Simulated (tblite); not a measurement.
**C3F5N2O2S (charge −1): geometry relaxation (part 1 of 2)**

C3F5N2O2S, charge −1, computed with GFN2-xTB geometry optimisation, gas phase (tblite 0.8.0).

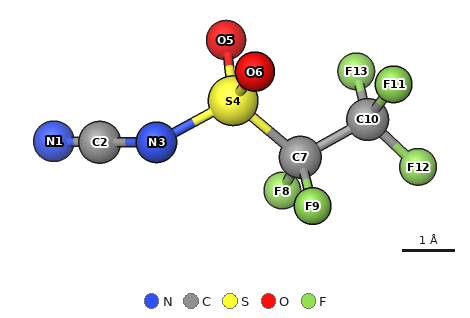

**Figure 1.** The starting structure (ball-and-stick view, seen at a tilt; atoms are numbered from 1 in the order of the input). Bond lengths as drawn: C–C 1.51 Å, C–F 1.36 to 1.40 Å, C–N 1.14 to 1.42 Å, C–S 1.76 Å, N–S 1.71 Å and O–S 1.51 to 1.53 Å.

Input file:
```
{"job": {"kind": "relax", "xc": "GFN2-xTB", "basis": "xTB"}, "charge": -1, "multiplicity": 1}
N     -3.906500     0.070800    -1.496700
C     -3.078500    -0.396700    -0.866500
N     -2.059200    -0.964500    -0.065400
S     -0.736200    -0.071200     0.553400
O     -1.026700     1.400900     0.722900
O     -0.509800    -0.650900     1.952000
C      0.765700    -0.347700    -0.326700
F      0.615100     0.032900    -1.630500
F      1.111500    -1.692200    -0.283000
C      1.924000     0.444500     0.239600
F      2.225500     0.165800     1.534700
F      3.070700     0.207700    -0.522300
F      1.599900     1.801100     0.170900
```

The first line tells a small driver script what to run in tblite; the rest is the geometry in Å.

Launched with:
```bash
OMP_NUM_THREADS=1 python <driver script> task.json out
```

Log:
```
step      E/eV     max force
  0   -1291.77061    8.582
  1   -1292.76743    8.275
  2   -1293.21393    5.906
  3   -1293.46040    1.163
  4   -1293.51760    0.741
  5   -1293.57523    0.448
  6   -1293.58673    0.376
  7   -1293.59708    0.229
  8   -1293.60182    0.207
  9   -1293.60563    0.178
 10   -1293.60886    0.210
 11   -1293.61269    0.158
 12   -1293.61654    0.174
 13   -1293.61994    0.143
 14   -1293.62208    0.104
 15   -1293.62335    0.097
 16   -1293.62432    0.075
 17   -1293.62516    0.069
 18   -1293.62587    0.061
 19   -1293.62652    0.087
 20   -1293.62724    0.090
 21   -1293.62814    0.090
 22   -1293.62917    0.095
 23   -1293.63028    0.097
 24   -1293.63152    0.127
 25   -1293.63310    0.129
 26   -1293.63520    0.125
 27   -1293.63787    0.154
 28   -1293.64095    0.152
 29   -1293.64398    0.132
 30   -1293.64646    0.118
 31   -1293.64830    0.101
 32   -1293.64962    0.104
 33   -1293.64996    0.280
 34   -1293.65075    0.100
 35   -1293.65114    0.045
 36   -1293.65135    0.036
 37   -1293.65161    0.044
 38   -1293.65184    0.050
 39   -1293.65223    0.061
 40   -1293.65263    0.055
 41   -1293.65302    0.038
 42   -1293.65328    0.043
 43   -1293.65345    0.035
 44   -1293.65357    0.029
 45   -1293.65371    0.029
 46   -1293.65389    0.037
 47   -1293.65407    0.034
 48   -1293.65422    0.034
 49   -1293.65433    0.037
 50   -1293.65444    0.037
 51   -1293.65455    0.029
 52   -1293.65463    0.018
 53   -1293.65467    0.018
 54   -1293.65471    0.023
 55   -1293.65476    0.024
 56   -1293.65483    0.023
 57   -1293.65490    0.023
 58   -1293.65497    0.026
 59   -1293.65504    0.025
 60   -1293.65513    0.025
 61   -1293.65521    0.021
 62   -1293.65530    0.024
 63   -1293.65539    0.027
 64   -1293.65551    0.036
 65   -1293.65570    0.041
 66   -1293.65594    0.043
 67   -1293.65622    0.050
 68   -1293.65653    0.053
 69   -1293.65689    0.050
 70   -1293.65724    0.040
 71   -1293.65746    0.027
 72   -1293.65755    0.027
 73   -1293.65760    0.024
 74   -1293.65770    0.032
 75   -1293.65788    0.043
 76   -1293.65821    0.070
 77   -1293.65860    0.072
 78   -1293.65900    0.037
 79   -1293.65923    0.036
 80   -1293.65936    0.034
 81   -1293.65950    0.036
 82   -1293.65970    0.030
 83   -1293.65984    0.029
 84   -1293.65995    0.040
 85   -1293.66007    0.041
 86   -1293.66024    0.050
 87   -1293.66039    0.033
 88   -1293.66051    0.030
 89   -1293.66064    0.043
 90   -1293.66085    0.053
 91   -1293.66122    0.072
 92   -1293.66166    0.057
 93   -1293.66203    0.044
 94   -1293.66226    0.039
 95   -1293.66238    0.030
 96   -1293.66247    0.023
 97   -1293.66252    0.018
 98   -1293.66256    0.016
 99   -1293.66260    0.017
100   -1293.66265    0.018
101   -1293.66272    0.021
102   -1293.66280    0.024
103   -1293.66290    0.025
104   -1293.66300    0.024
105   -1293.66310    0.040
106   -1293.66317    0.045
107   -1293.66323    0.021
108   -1293.66328    0.014
109   -1293.66329    0.011
110   -1293.66330    0.005
```

Trajectory as extended XYZ (Å, eV, eV/Å), 17 of the 111 frames kept, from step=0 to step=110:
```
13
Properties=species:S:1:pos:R:3:forces:R:3 step=0 energy=-1291.77061
N    -3.9065    0.0708   -1.4967   -1.0970   0.2560  -0.8030
C    -3.0785   -0.3967   -0.8665    5.2080  -1.7180   3.6570
N    -2.0592   -0.9645   -0.0654   -0.6640   2.9840  -1.8820
S    -0.7362   -0.0712    0.5534   -6.7070   0.4250   5.3380
O    -1.0267    1.4009    0.7229    1.1450  -2.5700  -1.3630
O    -0.5098   -0.6509    1.9520    0.2950   0.7500  -3.7600
C     0.7657   -0.3477   -0.3267    1.9130  -1.1030  -1.2970
F     0.6151    0.0329   -1.6305    0.1490  -0.5150   0.5290
F     1.1115   -1.6922   -0.2830   -0.4220   1.2340  -0.3670
C     1.9240    0.4445    0.2396    0.4550   1.2660   0.4960
F     2.2255    0.1658    1.5347   -0.1740   0.3340  -1.6790
F     3.0707    0.2077   -0.5223   -1.1970   0.6900   1.1430
F     1.5999    1.8011    0.1709    1.0970  -2.0340  -0.0130
13
Properties=species:S:1:pos:R:3:forces:R:3 step=7 energy=-1293.59708
N    -3.8462   -0.0042   -1.4481    0.1840  -0.0580   0.0890
C    -2.9464   -0.3411   -0.8045   -0.0350   0.0360  -0.0900
N    -2.0195   -0.8695   -0.0818    0.1540   0.0350   0.0240
S    -0.9119   -0.0627    0.6598   -0.0160  -0.0640  -0.0460
O    -1.0210    1.3722    0.6439    0.0580  -0.0630   0.0710
O    -0.5290   -0.7074    1.8841   -0.0390   0.0720   0.0650
C     0.7329   -0.3585   -0.3320    0.1720   0.1470   0.0360
F     0.6201   -0.0100   -1.6371   -0.1500  -0.0100  -0.1420
F     1.0903   -1.6635   -0.3194   -0.1160  -0.1110   0.0110
C     1.8976    0.4556    0.2335    0.0540   0.0470  -0.0430
F     2.2179    0.1667    1.4912   -0.1860  -0.0690   0.0430
F     3.0417    0.2606   -0.4701   -0.0250  -0.0750  -0.0530
F     1.6692    1.7621    0.1627   -0.0560   0.1110   0.0330
13
Properties=species:S:1:pos:R:3:forces:R:3 step=14 energy=-1293.62208
N    -3.8036   -0.0128   -1.4445    0.0300   0.0140  -0.0430
C    -2.8990   -0.3479   -0.8099    0.0060  -0.0310  -0.0100
N    -1.9669   -0.8754   -0.0948    0.0130  -0.0040   0.0220
S    -0.8928   -0.0601    0.6764   -0.0260   0.0590   0.0220
O    -0.9987    1.3734    0.6690   -0.0390   0.0660   0.0170
O    -0.5336   -0.6944    1.9117    0.0690  -0.0390  -0.0040
C     0.7220   -0.3440   -0.3489    0.0580   0.0230   0.0160
F     0.5647   -0.0217   -1.6563   -0.0670   0.0130  -0.0090
F     1.0479   -1.6588   -0.3178    0.0260  -0.0250  -0.0270
C     1.8871    0.4628    0.2127   -0.0240  -0.0050   0.0390
F     2.1456    0.1468    1.4788    0.0430  -0.0650   0.0270
F     3.0456    0.2575   -0.4650   -0.0750  -0.0080   0.0530
F     1.6773    1.7751    0.1707   -0.0150   0.0030  -0.1030
13
Properties=species:S:1:pos:R:3:forces:R:3 step=21 energy=-1293.62814
N    -3.7698   -0.0161   -1.4657    0.0010  -0.0080  -0.0570
C    -2.8786   -0.3558   -0.8150   -0.0010   0.0330  -0.0110
N    -1.9543   -0.8713   -0.0826   -0.0370  -0.0600   0.0240
S    -0.8868   -0.0495    0.6868   -0.0370  -0.0060   0.0580
O    -1.0086    1.3831    0.6922    0.0200   0.0250  -0.0140
O    -0.5101   -0.6904    1.9127    0.0210  -0.0380   0.0790
C     0.7130   -0.3412   -0.3493    0.0400   0.0050  -0.0180
F     0.5268   -0.0142   -1.6509    0.0090   0.0430  -0.0200
F     1.0440   -1.6553   -0.3317   -0.0250  -0.0200  -0.0140
C     1.8790    0.4587    0.2121   -0.0150  -0.0210  -0.0270
F     2.1314    0.1382    1.4794    0.0080   0.0640  -0.0230
F     3.0403    0.2433   -0.4553   -0.0260   0.0080   0.0100
F     1.6691    1.7710    0.1495    0.0410  -0.0250   0.0130
13
Properties=species:S:1:pos:R:3:forces:R:3 step=28 energy=-1293.64095
N    -3.6465   -0.0404   -1.5763    0.1070  -0.0050   0.0510
C    -2.8244   -0.3564   -0.8283   -0.0150  -0.0630   0.0100
N    -1.9877   -0.8712    0.0077   -0.0480   0.0010   0.0590
S    -0.8889   -0.0588    0.7475    0.0530   0.0050  -0.1180
O    -1.0121    1.3743    0.7476    0.0500   0.0080   0.0500
O    -0.4670   -0.6960    1.9628   -0.1130  -0.0140  -0.1000
C     0.6836   -0.3359   -0.3570   -0.0100   0.0450   0.0620
F     0.4603    0.0510   -1.6399    0.0370  -0.0410   0.1200
F     0.9984   -1.6564   -0.4018   -0.0090   0.1390  -0.0040
C     1.8649    0.4509    0.1993   -0.0180  -0.0020  -0.0450
F     2.1084    0.1775    1.4800   -0.0300   0.0070  -0.0880
F     3.0264    0.1958   -0.4522   -0.0050  -0.0170   0.0010
F     1.6801    1.7661    0.0927    0.0000  -0.0630   0.0020
13
Properties=species:S:1:pos:R:3:forces:R:3 step=34 energy=-1293.65075
N    -3.4869   -0.0662   -1.6762    0.0660  -0.0380   0.0610
C    -2.7617   -0.3818   -0.8340   -0.0570   0.0060  -0.0380
N    -2.0288   -0.8685    0.1096   -0.0030   0.0810  -0.0580
S    -0.8901   -0.0607    0.7924    0.0200  -0.0260   0.0050
O    -0.9944    1.3746    0.8146    0.0010  -0.0440   0.0150
O    -0.4558   -0.7179    1.9904   -0.0170  -0.0010   0.0050
C     0.6489   -0.3168   -0.3568   -0.0500  -0.0160  -0.0260
F     0.3892    0.1147   -1.6153   -0.0180   0.0080  -0.0160
F     0.9507   -1.6336   -0.4641    0.0240  -0.0090   0.0410
C     1.8484    0.4463    0.1781    0.0020   0.0330   0.0220
F     2.0736    0.2097    1.4671    0.0240  -0.0110   0.0260
F     3.0084    0.1410   -0.4527   -0.0100  -0.0200  -0.0270
F     1.6942    1.7597    0.0292    0.0200   0.0380  -0.0120
13
Properties=species:S:1:pos:R:3:forces:R:3 step=41 energy=-1293.65302
N    -3.4734   -0.0771   -1.6969   -0.0050  -0.0090   0.0150
C    -2.7610   -0.3799   -0.8400    0.0200   0.0090  -0.0270
N    -2.0336   -0.8555    0.1116   -0.0270  -0.0070  -0.0230
S    -0.8889   -0.0652    0.7998   -0.0290   0.0090   0.0220
O    -0.9847    1.3701    0.8345    0.0050   0.0130   0.0280
O    -0.4629   -0.7349    1.9937    0.0050  -0.0020  -0.0150
C     0.6416   -0.3107   -0.3533   -0.0060  -0.0110   0.0190
F     0.3729    0.1159   -1.6114   -0.0020  -0.0300   0.0140
F     0.9605   -1.6246   -0.4502   -0.0140  -0.0200  -0.0170
C     1.8447    0.4529    0.1746    0.0280   0.0130   0.0040
F     2.0782    0.2163    1.4625   -0.0040  -0.0010   0.0160
F     2.9931    0.1256   -0.4657    0.0280   0.0130  -0.0220
F     1.7092    1.7676    0.0230    0.0000   0.0230  -0.0150
13
Properties=species:S:1:pos:R:3:forces:R:3 step=48 energy=-1293.65422
N    -3.4759   -0.0819   -1.7077    0.0210  -0.0050   0.0060
C    -2.7582   -0.3768   -0.8523   -0.0230   0.0240  -0.0070
N    -2.0366   -0.8459    0.1059    0.0040   0.0000  -0.0170
S    -0.8926   -0.0650    0.8056    0.0060  -0.0090   0.0140
O    -0.9805    1.3706    0.8596    0.0000  -0.0100  -0.0040
O    -0.4731   -0.7504    1.9926    0.0050  -0.0060   0.0150
C     0.6415   -0.3114   -0.3458    0.0080   0.0140   0.0060
F     0.3628    0.1047   -1.6051    0.0100  -0.0060   0.0040
F     0.9609   -1.6262   -0.4385   -0.0110   0.0150   0.0070
C     1.8496    0.4573    0.1702   -0.0020  -0.0030  -0.0090
F     2.0861    0.2245    1.4590    0.0100  -0.0020  -0.0160
F     2.9944    0.1284   -0.4770    0.0010   0.0000   0.0160
F     1.7171    1.7726    0.0156   -0.0290  -0.0110  -0.0150
13
Properties=species:S:1:pos:R:3:forces:R:3 step=55 energy=-1293.65476
N    -3.4612   -0.0833   -1.7215   -0.0050   0.0180  -0.0070
C    -2.7525   -0.3711   -0.8565    0.0090  -0.0040   0.0000
N    -2.0378   -0.8408    0.1063    0.0040   0.0000   0.0060
S    -0.8934   -0.0677    0.8139    0.0090  -0.0030  -0.0030
O    -0.9783    1.3676    0.8781   -0.0040   0.0000  -0.0010
O    -0.4767   -0.7621    1.9967    0.0070  -0.0060   0.0040
C     0.6391   -0.3109   -0.3416    0.0120   0.0000   0.0010
F     0.3556    0.1042   -1.6002    0.0040  -0.0100   0.0020
F     0.9531   -1.6264   -0.4330    0.0000  -0.0010   0.0010
C     1.8503    0.4584    0.1653   -0.0140  -0.0070  -0.0040
F     2.0909    0.2329    1.4547   -0.0030   0.0170  -0.0080
F     2.9957    0.1278   -0.4804   -0.0230   0.0070   0.0040
F     1.7107    1.7718    0.0002    0.0030  -0.0110   0.0050
```
